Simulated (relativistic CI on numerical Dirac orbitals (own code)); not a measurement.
```
atom Mn  Z=25  charge=7  electrons=18
nucleus A=55  rms_radius_fm=3.7057
hamiltonian dirac-coulomb  breit=on  qed=on  c_scale=1
orbitals kli  potential=per-configuration
slater_scale 0.7
correlation none
mixing on
configurations
  [Ne] 3s2 3p6
  [Ne] 3s2 3p5 3d
end
absorption M2,3 T=10 lorentz=0.8 gauss=0.3
crystal_field Oh 10Dq=13250
```

Multiplet model: relativistic Dirac–Coulomb–Breit theory, one configuration a step, Slater integrals scaled by 0.7, 10 K, Voigt broadening (Lorentzian 0.8 eV, Gaussian 0.3 eV full widths), computed with a radial Dirac CI code.

The M₂,₃ X-ray absorption spectrum that results:

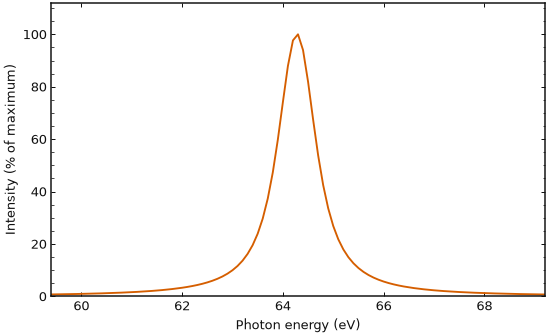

The main maxima lie at 64.3 eV (100), heights in % of the largest; the centroid is at 64.2 eV. The ground state has S = 0.00.

Known limits: free-ion energies, so absolute edge positions are off by a few eV from solids; core and valence shell share one n, so the strongest features autoionise and are far broader and can lie several eV off in experiment.
